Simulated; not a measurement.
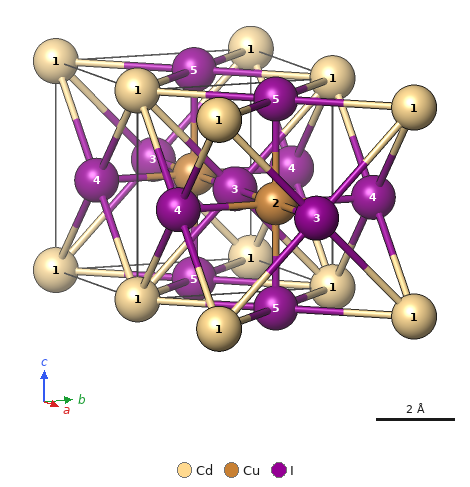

Figure 1. The input geometry (ball-and-stick view of the cell of the calculation, repeated 2 × 1 × 1, seen slightly off an axis; atoms are numbered from 1 in the order of the input). An atom can appear more than once, as a periodic image.

# Single-point calculation of CdCuI3

The run: single-point calculation of CdCuI3 (Pm-3m, 5 atoms in the cell). Method and program: DFT, PBE, plane waves, PAW, no spin polarisation.

The structure was made by swapping elements on the sites of another compound; it need not be a known phase. Figures and captions count atoms from 1; the log counts them from 0 in places.

**Input**
```yaml
crystal:
  lattice:
    - [5.4640001073, 0.0, 0.0]
    - [0.0, 5.4640001073, 0.0]
    - [0.0, 0.0, 5.4640001073]
  atoms:
    - { symbol: Cd, position: [0.0, 0.0, 0.0] }
    - { symbol: Cu, position: [0.5, 0.5, 0.5] }
    - { symbol: I, position: [0.0, 0.5, 0.5] }
    - { symbol: I, position: [0.5, 0.0, 0.5] }
    - { symbol: I, position: [0.5, 0.5, 0.0] }
kpoints:
  mp_grid: { grid: [8, 8, 8] }
hamiltonian:
  xc: pbe
scf:
  occupations: { method: gaussian, width: 0.1 }
  initial_density: { chi_scale: 0.0 }
output:
  forces: true
  eigenvalues: true
  stress: true
```

Machine: 1 thread of Arm Neoverse V1, 24 GiB of memory available, shared host.

Launched with:
```bash
dft run input.yaml --threads 1 --pin off --max-ram 2560MiB --backend cpu --events-out ev --progress --plain --runs-dir out
```

**Output**
```
Engine: dft, aarch64-unknown-linux-gnu
Pseudopotentials: kind: paw
Pseudopotential: Cd, paw, valence charge 20, recommended cutoff 420 eV (normal), Cd.paw
Pseudopotential: Cu, paw, valence charge 19, recommended cutoff 420 eV (normal), Cu.paw
Pseudopotential: I, paw, valence charge 17, recommended cutoff 420 eV (normal), I.paw
Functional definition: PBE
  parameter kappa = 0.804
  parameter beta = 0.06672455060314922
  exchange = pbe_x(kappa = kappa, mu = beta*pi^2/3)
  correlation = pbe_c(beta = beta)
Crystal: 5 atoms, lattice volume = 163.129 Å³
Basis set: ecut = 420 eV, 3191 PW (Γ), exchange–correlation on 80×80×80 points (8 copies of the dense FFT grid, shifted against one another)
Bands: 54, of which v1, the nominal top of the filled ones, is band 45 counted from 1 (44 counted from 0)
Symmetry: 48 space group operations
Space group: Pm-3m (ITA 221), of the structure as read, at distance tolerance 5.5e-5 Å
k-points: 35 of 512
Non-local potential: Cd, projectors of the file, l = 0: 3, l = 1: 2, l = 2: 2, l = 3: 1
Non-local potential: Cu, projectors of the file, l = 0: 3, l = 1: 2, l = 2: 3, l = 3: 1
Non-local potential: I, projectors of the file, l = 0: 2, l = 1: 2, l = 2: 2, l = 3: 2
PAW form: soft (Blöchl's): semilocal exchange-correlation on the pseudo side does not see the compensation charge
PAW one-centre angular grid: Cd, 590 points (default); XC on 64 Gauss nodes
PAW one-centre angular grid: Cu, 590 points (default); XC on 64 Gauss nodes
PAW one-centre angular grid: I, 590 points (default); XC on 64 Gauss nodes
Initial density: superposition of atomic densities (chi_scale 0, normalization cell)
Initial wavefunctions: pseudopotential atomic-orbital guess
Functional: x = pbe(κ = 0.804, μ = 0.2195149727645171), c = pbe(β = 0.06672455060314922)
SCF iter   1: F=—  HF=-37419.752169 eV  |F-HF|=—  |Δ(HF+E_count)|=         —  Δρ=1.13e-1  dr2=1.86e1  ethr=3.10e-3  ⟨swp⟩=7.3  Hψ=7615  notcnv=0  defer=33
preconditioner: auto → LDOS  [metal: Δε(μ)=0.014 eV  Ē_g=9.491 eV  σ=0.100 eV  W_gap=0.08  n_scr=32 (ndim 8)  ℏωp=19.3 eV  f_vac=0.042  D(μ)=6.38/eV (n_scr^D=56)  β→1.0]
SCF iter   2: F=—  HF=-37418.146039 eV  |F-HF|=—  |Δ(HF+E_count)|=    1.61e0  Δρ=3.92e-2  dr2=3.37e0  ethr=3.10e-3  ⟨swp⟩=2.8  Hψ=2833  notcnv=0  defer=112
SCF iter   3: F=—  HF=-37418.631821 eV  |F-HF|=—  |Δ(HF+E_count)|=   4.86e-1  Δρ=7.93e-2  dr2=8.38e0  ethr=3.10e-3  ⟨swp⟩=2.3  Hψ=3931  notcnv=0  defer=112  recentre
SCF iter   4: F=—  HF=-37417.816181 eV  |F-HF|=—  |Δ(HF+E_count)|=   8.16e-1  Δρ=1.99e-2  dr2=9.40e-1  ethr=3.10e-3  ⟨swp⟩=2.0  Hψ=3494  notcnv=0  defer=112
SCF iter   5: F=—  HF=-37418.001562 eV  |F-HF|=—  |Δ(HF+E_count)|=   1.85e-1  Δρ=9.97e-3  dr2=1.76e-1  ethr=1.04e-3  ⟨swp⟩=3.0  Hψ=4090  notcnv=0  defer=113
SCF iter   6: F=—  HF=-37417.985084 eV  |F-HF|=—  |Δ(HF+E_count)|=   1.65e-2  Δρ=5.37e-3  dr2=4.48e-2  ethr=1.96e-4  ⟨swp⟩=2.0  Hψ=2065  notcnv=0  defer=113
SCF iter   7: F=—  HF=-37417.981712 eV  |F-HF|=—  |Δ(HF+E_count)|=   3.37e-3  Δρ=1.76e-3  dr2=7.74e-3  ethr=4.98e-5  ⟨swp⟩=1.1  Hψ=2210  notcnv=0  defer=111
SCF iter   8: F=—  HF=-37417.980888 eV  |F-HF|=—  |Δ(HF+E_count)|=   8.24e-4  Δρ=2.97e-4  dr2=1.46e-4  ethr=8.60e-6  ⟨swp⟩=1.7  Hψ=1813  notcnv=0  defer=111
SCF iter   9: F=—  HF=-37417.981078 eV  |F-HF|=—  |Δ(HF+E_count)|=   1.89e-4  Δρ=2.88e-4  dr2=2.10e-4  ethr=1.62e-7  ⟨swp⟩=2.0  Hψ=2555  notcnv=0  defer=111
SCF iter  10: F=—  HF=-37417.981061 eV  |F-HF|=—  |Δ(HF+E_count)|=   1.68e-5  Δρ=4.64e-5  dr2=3.58e-6  ethr=1.62e-7  ⟨swp⟩=1.9  Hψ=1993  notcnv=0  defer=111
SCF iter  11: F=—  HF=-37417.981089 eV  |F-HF|=—  |Δ(HF+E_count)|=   2.84e-5  Δρ=2.21e-5  dr2=8.57e-7  ethr=3.98e-9  ⟨swp⟩=2.0  Hψ=3321  notcnv=0  defer=111
SCF iter  12: F=-37417.981089 eV  HF=-37417.981089 eV  |F-HF|=4.77e-8  |Δ(HF+E_count)|=   1.16e-7  Δρ=6.61e-6  dr2=6.49e-8  ethr=1.11e-10  ⟨swp⟩=12.3  Hψ=9653  notcnv=0
SCF 1 converged in 12 iterations: F = -37417.981089 eV  dr2 = 6.49e-8
  greatest PAW one-centre occupation: 1.000 electrons in one spin orbital (limit 2), on the Cd atom at site 0 (counted from 0), in its partial waves of l = 0
```

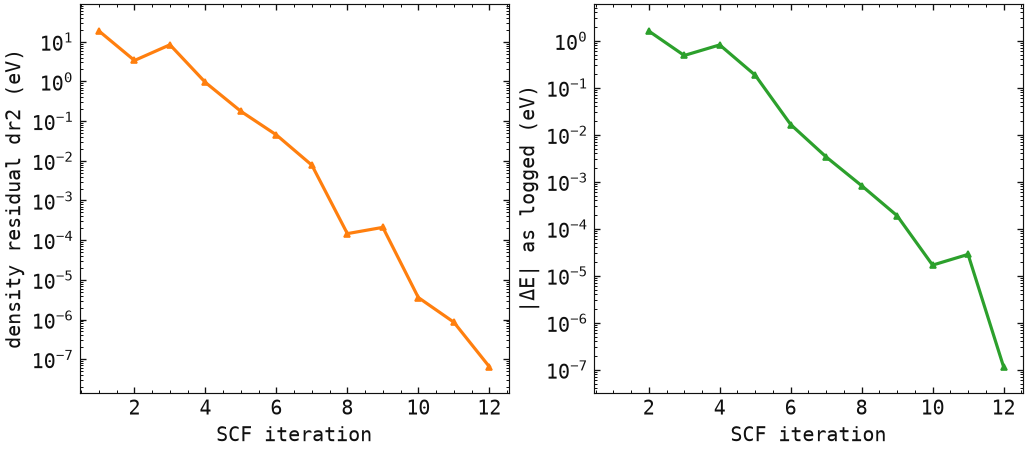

Figure 2. Convergence of the self-consistent field: density residual dr2 and size of the energy change against the SCF iteration. The residual comes down, with one marked jump up, by a factor of about 2.5, at step 3.

```
SCF converged after 12 iterations
Free energy (F): -37417.981089 eV
Harris-Foulkes:  -37417.981089 eV  (|F-HF|=4.77e-8)
Internal energy: -37417.955228 eV  (E = F + TS)
E sigma→0 (E₀):  -37417.968159 eV
Entropy (-TS):   -0.025861 eV (-5.172 meV/atom)
Fermi energy:    7.012593 eV
--- Per-component energies (eV) ---
  E_band       = -2136.925691
  E_kinetic    = 1368.720663
  E_local      = -15437.801425  (includes V_loc(G=0)·N_el)
  E_nonlocal   = 157.137641
  E_hartree    = 7372.232255
  E_xc         = -646.228814
  E_vxc        = -717.155789  (∫ρ·V_xc dr)
  E_paw        = -20200.564259  (= ΣΔE_a)
  E_vpaw       = -2252.313409  (= ΣTr[D̂ρ^β])
  E_aug_tail   = 0.000265  (compensation charges beyond the density's cutoff)
  E_ewald      = -10031.451554
  E_smearing   = -0.025861  (= −TS)
  E_closure    = -0.000000  (closes the sum)
  Σ components = -37417.981089   (vs F -37417.981089, Δ=0.00e0)
--- Forces (eV/Å), atoms counted from 1 ---
  atom   1  Cd    -0.00000000    -0.00000000    -0.00000000
  atom   2  Cu     0.00000000     0.00000000     0.00000000
  atom   3  I      0.00000000     0.00000000     0.00000000
  atom   4  I      0.00000000    -0.00000000     0.00000000
  atom   5  I      0.00000000    -0.00000000     0.00000000
  max |Σ_I F_I| component: 1.12e-28 eV/Å
--- Stress (GPa, compression-positive) ---
        0.023475      -0.000000       0.000000
       -0.000000       0.023475       0.000000
        0.000000       0.000000       0.023475
  P = ⅓ Tr σ = 0.0235 GPa (0.235 kbar)
--- Band table (eV; the first three rows and the last of 35) ---
  k-point 0: bands = ["-105.1357", "-94.9953", "-62.5239", "-62.5239", "-62.5239", "-56.0626", "-56.0626", "-56.0626", "-37.4819", "-37.4801", "-37.4801", "-37.4372", "-37.4372", "-37.4372", "-37.4335", "-37.4335", "-37.4335", "-37.3061", "-37.3061", "-37.3046", "-37.3046", "-37.3046", "-37.3044", "-5.8589", "-4.6044", "-4.6044", "-0.8330", "-0.8330", "-0.8330", "-0.8279", "-0.8279", "3.1425", "3.1425", "3.1425", "4.6802", "4.6802", "4.6802", "4.8213", "4.8213", "5.5860", "5.8651", "5.8651", "5.8651", "6.2967", "6.2967", "6.2967", "7.9524", "12.5214", "12.5214", "12.7673", "12.7673", "12.7673", "13.0535", "13.0535"]
  k-point 1: bands = ["-105.1357", "-94.9953", "-62.5239", "-62.5239", "-62.5239", "-56.0626", "-56.0626", "-56.0626", "-37.4818", "-37.4801", "-37.4801", "-37.4371", "-37.4370", "-37.4370", "-37.4336", "-37.4336", "-37.4335", "-37.3061", "-37.3060", "-37.3046", "-37.3046", "-37.3046", "-37.3044", "-5.8216", "-4.6475", "-4.6020", "-0.8348", "-0.8348", "-0.8329", "-0.8303", "-0.8272", "3.0624", "3.1877", "3.1877", "4.6391", "4.6391", "4.6804", "4.7973", "4.8214", "5.5625", "5.8184", "5.8612", "5.8612", "6.2357", "6.2644", "6.2644", "8.4339", "11.9709", "12.4187", "12.4187", "12.7497", "13.1074", "13.1357", "13.5239"]
  k-point 2: bands = ["-105.1357", "-94.9953", "-62.5239", "-62.5239", "-62.5239", "-56.0626", "-56.0626", "-56.0626", "-37.4816", "-37.4802", "-37.4801", "-37.4372", "-37.4366", "-37.4366", "-37.4340", "-37.4340", "-37.4334", "-37.3061", "-37.3059", "-37.3046", "-37.3046", "-37.3046", "-37.3046", "-5.7174", "-4.7662", "-4.5962", "-0.8390", "-0.8390", "-0.8361", "-0.8328", "-0.8255", "2.9385", "3.3134", "3.3134", "4.5064", "4.5200", "4.5200", "4.6808", "4.8217", "5.4985", "5.7113", "5.8259", "5.8259", "6.2223", "6.2223", "6.5786", "9.3919", "11.1615", "12.0309", "12.0309", "13.2611", "13.3819", "13.7453", "14.3121"]
  k-point 34: bands = ["-105.1357", "-94.9953", "-62.5239", "-62.5239", "-62.5239", "-56.0626", "-56.0626", "-56.0626", "-37.4805", "-37.4805", "-37.4805", "-37.4356", "-37.4356", "-37.4356", "-37.4350", "-37.4350", "-37.4350", "-37.3055", "-37.3055", "-37.3055", "-37.3052", "-37.3044", "-37.3044", "-4.9606", "-4.9606", "-4.9606", "-0.8240", "-0.8240", "-0.8186", "-0.8186", "-0.8186", "1.0199", "3.3478", "3.3478", "3.3478", "3.5669", "3.5669", "5.2138", "5.2138", "5.2138", "5.6268", "7.0029", "7.0029", "7.0029", "7.8011", "7.8011", "11.8256", "11.8256", "11.8256", "12.8562", "12.8562", "12.8562", "14.4890", "15.2000"]
```

**Results in brief**

| quantity | value |
| --- | --- |
| outcome | converged |
| space group (tolerance 0.01 Å) | Pm-3m (221) |
| electrons treated | 90 |
| free energy | −37417.9811 eV |
| Fermi energy | 7.013 eV |
| gap on the k-point mesh | none (metallic) |
| pressure | 0.02 GPa |
| largest force (length of the vector) | under 0.001 eV/Å |
| wall time | 25 s |
| peak memory | 0.53 GiB |

**Notes**

Settings chosen away from the usual ones: scf.initial_density.chi_scale set to 0.0; basis.ecutwfc removed.
